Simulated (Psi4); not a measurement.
**MP2/def2-TZVP run of CSeO (carbonyl selenide)**

Aim: the vertical ionisation energy of CSeO (carbonyl selenide) at MP2/def2-TZVP, from 2 runs. 

The calculation is run with Psi4 1.11.

## 1. The structure to begin with

CSeO has 3 atoms, charge 0, and is taken as a singlet. As SMILES, `O=C=[Se]`. Geometry: relaxed at PBE0-D4/def2-TZVP.

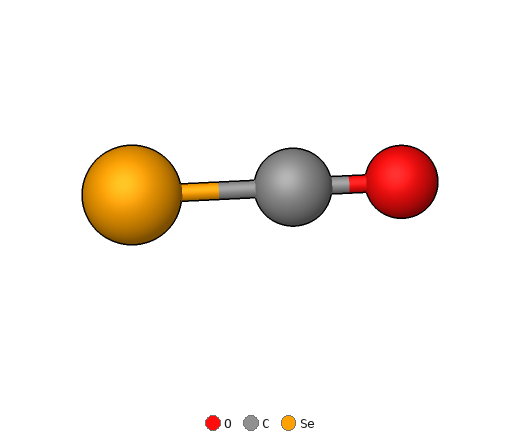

Viewed from a chosen angle; oxygen red, carbon grey, selenium orange.

## 2. The energy at MP2/def2-TZVP

Contents of job.json:

```json
{
  "schema_name": "qcschema_input",
  "schema_version": 1,
  "molecule": {
    "schema_name": "qcschema_molecule",
    "schema_version": 2,
    "symbols": ["O", "C", "Se"],
    "geometry": [-1.54949983, 1.88012632, -0.6548279, -0.21565555, 0.26168927, -0.09114149, 1.76517428, -2.14179669, 0.74596939],
    "molecular_charge": 0,
    "molecular_multiplicity": 1,
    "fix_symmetry": "c1",
    "fix_com": true,
    "fix_orientation": true
  },
  "driver": "energy",
  "model": {
    "method": "mp2",
    "basis": "def2-TZVP"
  },
  "keywords": {
    "reference": "rhf",
    "puream": true,
    "e_convergence": 1e-09,
    "d_convergence": 1e-08,
    "scf_type": "pk",
    "num_frozen_docc": 11,
    "mp2_type": "conv"
  }
}
```

Started as:

```sh
$ psi4 --qcschema job.json -n 1 --memory 2200MB
```

stdout:

```text
[...]
  Running in c1 symmetry.
[...]
  Nuclear repulsion =  135.757233535080303
[...]
  Multiplicity = 1
[...]
  Nalpha       = 24
  Nbeta        = 24
[...]
    Number of basis functions: 110
[...]
   @RHF iter   1: -2512.04655381575822   -2.87336e+00   1.64364e-02 DIIS/ADIIS
[...]
   @RHF iter  12: -2512.63223885748994   -2.72848e-12   3.65959e-09 DIIS
[...]
    Orbital Energies [Eh]
    ---------------------
    Doubly Occupied:
       1A   -460.854504     2A    -60.658904     3A    -54.259784
       4A    -54.258608     5A    -54.258608     6A    -20.668166
       7A    -11.438884     8A     -8.925016     9A     -6.660813
      10A     -6.653659    11A     -6.653659    12A     -2.651104
      13A     -2.645553    14A     -2.645553    15A     -2.637349
      16A     -2.637349    17A     -1.519169    18A     -1.025772
      19A     -0.786850    20A     -0.663135    21A     -0.663135
      22A     -0.611929    23A     -0.387318    24A     -0.387318
[...]
  @RHF Final Energy: -2512.63223885748994
   => Energetics <=
    Nuclear Repulsion Energy =            135.7572335350803030
    One-Electron Energy =               -3767.6746636626321560
    Two-Electron Energy =                1119.2851912700618868
    Total Energy =                      -2512.6322388574899378
[...]
 Multipole Moments:
 ------------------------------------------------------------------------------------
     Multipole            Electronic (a.u.)      Nuclear  (a.u.)        Total (a.u.)
 ------------------------------------------------------------------------------------
 L = 1.  Multiply by 2.5417464519 to convert [e a0] to [Debye]
 Dipole X            :        -46.1927294           46.3259936            0.1332642
 Dipole Y            :         56.0482445          -56.2099413           -0.1616968
 Dipole Z            :        -19.5211696           19.5774871            0.0563175
 Magnitude           :                                                    0.2169720
[...]
	SCS-MP2 Total Energy (a.u.)        : -2513.24183600502010
	SOS-MP2 Total Energy (a.u.)        : -2513.18042614302294
	SCSN-MP2 Total Energy (a.u.)       : -2512.95648292883652
[...]
	SOS-PI-MP2 Total Energy (a.u.)     : -2513.27179069061185
[...]
	MP2 Total Energy (a.u.)            : -2513.27329118142643
[...]
```

The result, in JSON:

```text
{
 "driver": "energy",
 "model": {
  "method": "mp2",
  "basis": "def2-TZVP"
 },
 "success": true,
 "return_result": -2513.2732911814264,
 "properties": {
  "calcinfo_nbasis": 110,
  "calcinfo_nmo": 110,
  "calcinfo_nalpha": 24,
  "calcinfo_nbeta": 24,
  "calcinfo_natom": 3,
  "nuclear_repulsion_energy": 135.7572335350803,
  "return_energy": -2513.2732911814264,
  "scf_one_electron_energy": -3767.674663662632,
  "scf_two_electron_energy": 1119.285191270062,
  "scf_dipole_moment": [0.13326417330173967, -0.16169681047265527, 0.056317511524927255],
  "scf_total_energy": -2512.63223885749,
  "scf_iterations": 12,
  "mp2_same_spin_correlation_energy": -0.18422958599257133,
  "mp2_opposite_spin_correlation_energy": -0.45682273794410716,
  "mp2_singles_energy": 0.0,
  "mp2_doubles_energy": -0.6410523239366784,
  "mp2_correlation_energy": -0.641052323936492,
  "mp2_total_energy": -2513.2732911814264
 }
}
```

It took 21 s on 1 thread of AMD EPYC 7R43 (Zen 3), shared host; peak memory 0.79 GiB.

## 3. The doublet cation

Contents of job.in:

```
memory 2200 mb

molecule molecule1 {
  1 2
  O     -0.819960     0.994920    -0.346520
  C     -0.114120     0.138480    -0.048230
  Se     0.934090    -1.133390     0.394750
  symmetry c1
}

set globals {
  basis def2-TZVP
  reference uhf
  puream true
  e_convergence 1e-09
  d_convergence 1e-08
  scf_type pk
  num_frozen_docc 11
  mp2_type conv
  maxiter 100
}

E, wfn = energy("mp2", return_wfn=True)
```

Started as:

```sh
$ psi4 -n 1 job.in job.out
```

job.out:

```text
[...]
  Running in c1 symmetry.
[...]
  Nuclear repulsion =  135.757233553286994
[...]
  Multiplicity = 2
[...]
  Nalpha       = 24
  Nbeta        = 23
[...]
    Number of basis functions: 110
[...]
   @UHF iter   1: -2511.79468411215748   -2.62149e+00   1.55098e-02 DIIS/ADIIS
[...]
   @UHF iter  21: -2512.28462669013288   -2.72848e-12   4.05073e-09 DIIS
[...]
   @S^2 Observed:                8.443462590E-01
[...]
    Orbital Energies [Eh]
    ---------------------
    Alpha Occupied:
       1A   -461.183511     2A    -60.985437     3A    -54.589582
       4A    -54.585317     5A    -54.583787     6A    -20.971498
       7A    -11.693230     8A     -9.253515     9A     -6.993801
      10A     -6.983970    11A     -6.975417    12A     -2.979090
      13A     -2.976874    14A     -2.966784    15A     -2.964289
      16A     -2.962520    17A     -1.805546    18A     -1.343125
      19A     -1.062782    20A     -0.958307    21A     -0.936050
      22A     -0.906489    23A     -0.738065    24A     -0.683206
    Alpha Virtual:
      25A     -0.160898    26A     -0.150547    27A     -0.100245
[...]
  @UHF Final Energy: -2512.28462669013288
   => Energetics <=
    Nuclear Repulsion Energy =            135.7572335532869943
    One-Electron Energy =               -3753.0208514990781623
    Two-Electron Energy =                1104.9789912556584568
    Total Energy =                      -2512.2846266901328818
  UHF NO Occupations:
  HONO-2 :   22  A 1.9958987
  HONO-1 :   23  A 1.9597353
[...]
 Multipole Moments:
 ------------------------------------------------------------------------------------
     Multipole            Electronic (a.u.)      Nuclear  (a.u.)        Total (a.u.)
 ------------------------------------------------------------------------------------
 L = 1.  Multiply by 2.5417464519 to convert [e a0] to [Debye]
 Dipole X            :         -0.0000183            0.0000204            0.0000021
 Dipole Y            :         -0.0000030            0.0000033            0.0000004
 Dipole Z            :         -6.8691021            6.9137847            0.0446826
 Magnitude           :                                                    0.0446826
[...]
	SCS-MP2 Total Energy (a.u.)        : -2512.84925495210291
	SOS-MP2 Total Energy (a.u.)        : -2512.79288841380503
	SCSN-MP2 Total Energy (a.u.)       : -2512.58224201234725
[...]
	SOS-PI-MP2 Total Energy (a.u.)     : -2512.87759870108357
[...]
	MP2 Total Energy (a.u.)            : -2512.87727774142104
[...]
```

Wall time 24 s (1 thread of AMD EPYC 7R43 (Zen 3), shared host); peak memory 0.78 GiB.

## 4. Outcome

At MP2/def2-TZVP, 11 core orbitals frozen:

| quantity | value |
| --- | --- |
| singlet CSeO: total energy | -2513.27329 Eh |
| singlet CSeO: HOMO energy (Hartree–Fock orbitals) | -10.54 eV |
| singlet CSeO: LUMO energy (Hartree–Fock orbitals) | 2.74 eV |
| singlet CSeO: HOMO–LUMO gap (Hartree–Fock orbitals) | 13.28 eV |
| singlet CSeO: correlation energy (11 core orbitals frozen) | -641.1 mEh |
| doublet cation: total energy | -2512.87728 Eh |
| doublet cation: HOMO energy (Hartree–Fock orbitals) (highest over α and β) | -17.93 eV |
| doublet cation: LUMO energy (Hartree–Fock orbitals) (lowest over α and β) | -8.45 eV |
| doublet cation: correlation energy (11 core orbitals frozen) | -592.7 mEh |
| doublet cation: ⟨S²⟩ of the reference determinant | 0.844 |
| vertical ionisation energy (to the doublet cation) | 10.776 eV |

In words: Removing an electron at fixed nuclei costs 10.78 eV (1040 kJ/mol).
